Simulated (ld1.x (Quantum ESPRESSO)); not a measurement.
**A PAW potential for Pm, from input to tests**

Do these settings give a usable potential? It is generated, then checked for transferability, scattering, ghosts and hardness.

The numbers are computed with ld1.x (Quantum ESPRESSO) 7.5 (PBEsol, scalar-relativistic, spin-unpolarised reference atom).

### Step 1. Settings

The settings as typed:

```
element                 : promethium (Pm, Z = 61)
type                    : PAW
frozen core             : [Kr] 4d10
valence charge          : 15
reference configuration : 4f5 5s2 5p6 5d1 6s1 6p0
partial waves           : 5s (bound): rcut 1.90, rcutus 2.25 bohr; 6s (bound): rcut 1.90, rcutus 2.25 bohr; 5p (bound): rcut 2.25, rcutus 2.45 bohr; 6p (bound, empty): rcut 2.25, rcutus 2.45 bohr; 5d (bound): rcut 3.05, rcutus 3.40 bohr; 5d channel at 0.5 Ry: rcut 3.05, rcutus 3.40 bohr; 4f (bound): rcut 0.65, rcutus 0.75 bohr; 4f channel at 0.8 Ry: rcut 0.65, rcutus 0.75 bohr
local potential         : all-electron potential smoothed inside 2.40 bohr (lloc = -1)
core correction         : not asked for
augmentation charge     : PSQ, inside the norm-conserving radii
```

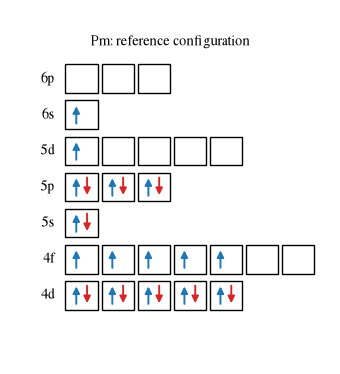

The outer shells as boxes. The arrows follow Hund's rule for the drawing; the calculation itself is spin-unpolarised.

### Step 2. Generation

The input, Pm.in:

```
 &input
   title='Pm', zed=61., rel=1, dft='PBESOL', iswitch=3,
   config='[Xe] 4f5 5d1 6s1 6p0',
   nld=4, rlderiv=3.70, eminld=-5.0, emaxld=5.0, deld=0.02
 /
 &inputp
   pseudotype=3, lpaw=.true., tm=.true., lloc=-1, rcloc=2.40,
   nlcc=.false.,
   which_augfun='PSQ', rmatch_augfun_nc=.true.,
   file_pseudopw='Pm.UPF', file_wfcaegen='ae.wfc', file_wfcncgen='nc.wfc', file_beta='beta', file_chi='chi', file_wfcusgen='us.wfc'
 /
8
5S  1  0   2.00   0.00  1.90  2.25  0.0
6S  2  0   1.00   0.00  1.90  2.25  0.0
5P  2  1   6.00   0.00  2.25  2.45  0.0
6P  3  1   0.00   0.00  2.25  2.45  0.0
5D  3  2   1.00   0.00  3.05  3.40  0.0
5D  3  2   0.00   0.50  3.05  3.40  0.0
4F  4  3   5.00   0.00  0.65  0.75  0.0
4F  4  3   0.00   0.80  0.65  0.75  0.0
 &test
   configts(1)='4f5 5s2 5p6 5d1 6s1 6p0'
 /
```

Run with:

```bash
$ ld1.x < Pm.in > Pm.out
```

What the program wrote to Pm.out (without the banner and most projector matrices):

```text
     Program LD1 v.7.5
     --------------------------- All-electron run ----------------------------

     Pm
     scalar relativistic calculation

     atomic number is 61.00
     dft =PBESOL   lsd =0 sic =0 latt =0  beta=0.20 tr2=1.0E-14
     Exchange-correlation= PBESOL
                           (   1   4  10   8   0   0   0)
     mesh =1259 r(mesh) = 100.89962 a.u. xmin = -7.00 dx = 0.01250
     1 Ry =  13.60569312 eV, c = 137.03599908

     n l     nl                  e(Ry)          e(Ha)          e(eV)
     1 0     1S 1( 2.00)     -3307.7256     -1653.8628    -45003.8995
     2 0     2S 1( 2.00)      -537.7520      -268.8760     -7316.4884
     2 1     2P 1( 6.00)      -480.2695      -240.1348     -6534.4000
     3 0     3S 1( 2.00)      -117.1932       -58.5966     -1594.4943
     3 1     3P 1( 6.00)       -99.1468       -49.5734     -1348.9605
     4 0     4S 1( 2.00)       -23.2245       -11.6123      -315.9857
     4 1     4P 1( 6.00)       -17.3015        -8.6507      -235.3985
     3 2     3D 1(10.00)       -74.4029       -37.2014     -1012.3030
     5 0     5S 1( 2.00)        -2.9945        -1.4972       -40.7421
     5 1     5P 1( 6.00)        -1.5876        -0.7938       -21.5998
     4 2     4D 1(10.00)        -8.9383        -4.4692      -121.6121
     4 3     4F 1( 5.00)        -0.0831        -0.0415        -1.1302
     5 2     5D 1( 1.00)        -0.0888        -0.0444        -1.2086
     6 0     6S 1( 1.00)        -0.2327        -0.1164        -3.1662
     6 1     6P 1( 0.00)        -0.0754        -0.0377        -1.0253

     final scf error:  3.9E-15 reached in  32 iterations

     Etot =  -20033.806097 Ry,  -10016.903048 Ha, -272573.817836 eV

     Ekin =   21367.828140 Ry,   10683.914070 Ha,  290724.112384 eV
     Encl =  -48725.749566 Ry,  -24362.874783 Ha, -662947.595784 eV
     Eh   =    7774.225510 Ry,    3887.112755 Ha,  105773.726554 eV
     Exc  =    -450.110181 Ry,    -225.055090 Ha,   -6124.060989 eV

     normalization and overlap integrals

     s(1S/1S) =  1.000000  <r> =   0.0232  <r2> =    0.0007  r(max) =   0.0148
     s(2S/2S) =  1.000000  <r> =   0.0990  <r2> =    0.0116  r(max) =   0.0843
     s(2P/2P) =  1.000000  <r> =   0.0871  <r2> =    0.0093  r(max) =   0.0673
     s(3S/3S) =  1.000000  <r> =   0.2606  <r2> =    0.0776  r(max) =   0.2379
     s(3P/3P) =  1.000000  <r> =   0.2589  <r2> =    0.0777  r(max) =   0.2350
     s(4S/4S) =  1.000000  <r> =   0.5930  <r2> =    0.3968  r(max) =   0.5497
     s(4P/4P) =  1.000000  <r> =   0.6279  <r2> =    0.4484  r(max) =   0.5779
     s(3D/3D) =  1.000000  <r> =   0.2363  <r2> =    0.0657  r(max) =   0.1924
     s(5S/5S) =  1.000000  <r> =   1.4423  <r2> =    2.3428  r(max) =   1.2861
     s(5P/5P) =  1.000000  <r> =   1.7022  <r2> =    3.3017  r(max) =   1.4574
     s(4D/4D) =  1.000000  <r> =   0.6882  <r2> =    0.5499  r(max) =   0.6000
     s(4F/4F) =  1.000002  <r> =   1.0866  <r2> =    1.7352  r(max) =   0.6387
     s(5D/5D) =  1.000000  <r> =   3.6694  <r2> =   17.3364  r(max) =   2.2856
     s(6S/6S) =  1.000000  <r> =   4.5184  <r2> =   23.2807  r(max) =   3.8157
     s(6P/6P) =  1.000000  <r> =   6.4882  <r2> =   48.7484  r(max) =   5.2811

     ------------------------ End of All-electron run ------------------------

     --------------------- Generating PAW atomic setup --------------------

      Generating local potential from pseudized AE potential:
      Matching radius rcloc =   2.4000

      Local pseudo, rcloc= 2.373 Estimated cut-off energy=     4.46 Ry

      Computing core charge for PAW:

       r > 0.95 : true rho core
       r < 0.95 : rho core = a sin(br)/r    a=  25.76  b=   2.81

      Integrated core pseudo-charge :  11.31
      Wfc-us  5S rcutus= 2.257  Estimated cut-off energy=    10.74 Ry
      Wfc-us  6S rcutus= 2.257  Estimated cut-off energy=    21.45 Ry
      Wfc-us  5P rcutus= 2.433  Estimated cut-off energy=    14.15 Ry
      Wfc-us  6P rcutus= 2.433  Estimated cut-off energy=    24.95 Ry
      Wfc-us  5D rcutus= 3.367  Estimated cut-off energy=    10.00 Ry
      Wfc-us  5D rcutus= 3.367  Estimated cut-off energy=    15.10 Ry
      Wfc-us  4F rcutus= 0.751  Estimated cut-off energy=   271.95 Ry
      Wfc-us  4F rcutus= 0.751  Estimated cut-off energy=   274.39 Ry

     Required augmentation: PSQ   radius:    3.400000

     Q pseudized with Bessel functions
     Expected ecutrho=    1263.8572 due to l1=  3   l2=  3

     Estimated PAW energy = -561.530334 Ryd

     The PAW screened D coefficients
     3.81781     1.65161     0.00000     0.00000     0.00000     0.00000
     0.00000     0.00000
     1.65161     0.61171     0.00000     0.00000     0.00000     0.00000
     0.00000     0.00000
     0.00000     0.00000     0.25051     0.18588     0.00000     0.00000
     0.00000     0.00000
     0.00000     0.00000     0.18588     0.04206     0.00000     0.00000
     0.00000     0.00000
     0.00000     0.00000     0.00000     0.00000    -0.02974     0.01140
     0.00000     0.00000
     0.00000     0.00000     0.00000     0.00000     0.01140     0.02580
     0.00000     0.00000
     0.00000     0.00000     0.00000     0.00000     0.00000     0.00000
   -16.04578   -12.56704
     0.00000     0.00000     0.00000     0.00000     0.00000     0.00000
   -12.56704    -9.92666

     The PAW descreened D coefficients (US)
    -0.30125    -0.32386     0.00000     0.00000     0.00000     0.00000
     0.00000     0.00000
    -0.32386    -0.54514     0.00000     0.00000     0.00000     0.00000
     0.00000     0.00000
     0.00000     0.00000     0.29298    -0.38368     0.00000     0.00000
     0.00000     0.00000
     0.00000     0.00000    -0.38368    -0.18102     0.00000     0.00000
     0.00000     0.00000
     0.00000     0.00000     0.00000     0.00000     0.73037     0.61763
     0.00000     0.00000
     0.00000     0.00000     0.00000     0.00000     0.61763     0.46265
     0.00000     0.00000
     0.00000     0.00000     0.00000     0.00000     0.00000     0.00000
   -14.21526   -11.09948
     0.00000     0.00000     0.00000     0.00000     0.00000     0.00000
   -11.09948    -8.74071

     ------------------- End of pseudopotential generation -------------------

     [... the all-electron block is printed once more ...]


     Computing logarithmic derivative in   3.69838
     Computing logarithmic derivative in   3.69838
     Computing the partial wave expansion
     R is outside the sphere for l=    0 j= 0.00
     R is outside the sphere for l=    0 j= 0.00
     R is outside the sphere for l=    1 j= 0.00
     R is outside the sphere for l=    1 j= 0.00
     R is outside the sphere for l=    2 j= 0.00
     R is outside the sphere for l=    2 j= 0.00
     R is outside the sphere for l=    3 j= 0.00
     R is outside the sphere for l=    3 j= 0.00

     ---------------------- Testing the pseudopotential ----------------------

     Pm
     scalar relativistic calculation

     atomic number is 61.00   valence charge is 15.00
     dft = SLA  PW   PSX  PSC   lsd =0 sic =0 latt =0  beta=0.20 tr2=1.0E-14
     mesh =1259 r(mesh) = 100.89962 xmin = -7.00 dx = 0.01250

     n l     nl             e AE (Ry)        e PS (Ry)    De AE-PS (Ry)
     4 3     4F   1( 5.00)       -0.08307       -0.08332        0.00025
     1 0     5S   1( 2.00)       -2.99449       -2.99470        0.00021
     2 1     5P   1( 6.00)       -1.58756       -1.58775        0.00019
     3 2     5D   1( 1.00)       -0.08883       -0.08894        0.00011
     2 0     6S   1( 1.00)       -0.23271       -0.23279        0.00008
     3 1     6P   1( 0.00)       -0.07536       -0.07542        0.00006

     eps = 7.7E-15  iter = 14

     Etot =  -20033.806097 Ry,  -10016.903048 Ha, -272573.817836 eV
     Etotps =  -561.530351 Ry,    -280.765175 Ha,   -7640.009633 eV

     Ekin =     265.875833 Ry,     132.937917 Ha,    3617.424997 eV
     Encl =    -501.992782 Ry,    -250.996391 Ha,   -6829.959738 eV
     Ehrt =     124.696393 Ry,      62.348196 Ha,    1696.580857 eV
     Ecxc =    -450.109795 Ry,    -225.054898 Ha,   -6124.055749 eV

     ---------------------- End of pseudopotential test ----------------------
```

It took 3.5 s on 1 thread of Neoverse-V1, shared host. (Generation and the later configuration tests together.)

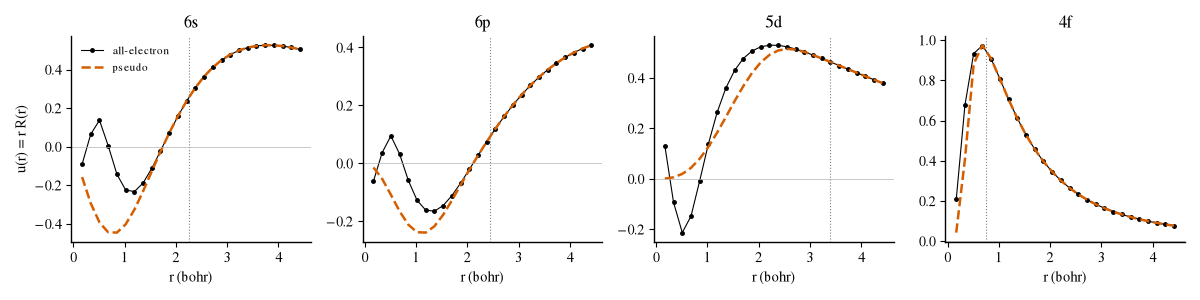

Bound waves of the atom and their pseudo partners (6s, 6p, 5d, 4f), with the matching radii dotted. The curves join 26 sampled radii, too few to resolve the innermost nodes.

(Part 1 of 2 ends here.)
